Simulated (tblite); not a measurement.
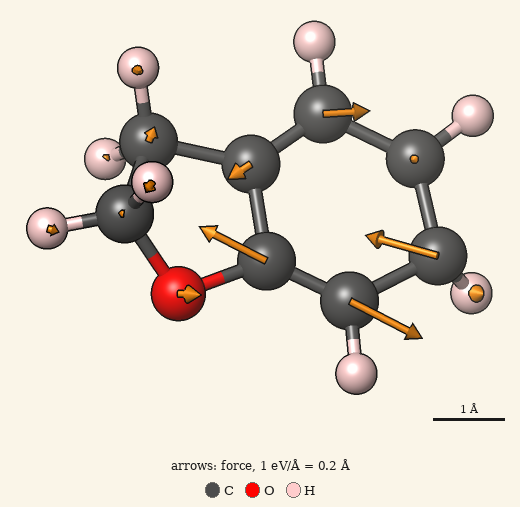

Starting geometry of C$_{8}$H$_{8}$O (charge +1, multiplicity 2) with the computed forces as orange arrows. A ball-and-stick model, seen at a tilt.

These are results of GFN2-xTB geometry optimisation, gas phase (tblite 0.8.0), not measurements. 

Q: What follows when this structure is relaxed?

A: It isn't relaxed: the largest force vector, on C atoms, is 5.87 eV/Å. The final displacements have little in common with the starting forces (cosine between the two patterns 0.24). After 60 geometry steps the energy has fallen by 2.265 eV. The atom that moves furthest after the best rigid fit is an H atom (0.80 Å). By element the largest moves are H 0.80 Å, O 0.41 Å, C 0.31 Å. Near-neighbour distances that change, for instance: C–C 1.483 → 1.374 Å, C–C 1.301 → 1.404 Å, C–O 1.394 → 1.309 Å, C–C 1.473 → 1.410 Å. Among the angles between lasting bonds that change: C–C–C 108.3° → 121.4°, C–C–H 108.6° → 118.9°, C–C–C 126.0° → 117.2°. The run took 0.39 s on 1 thread of Arm Neoverse V1, on a shared host.
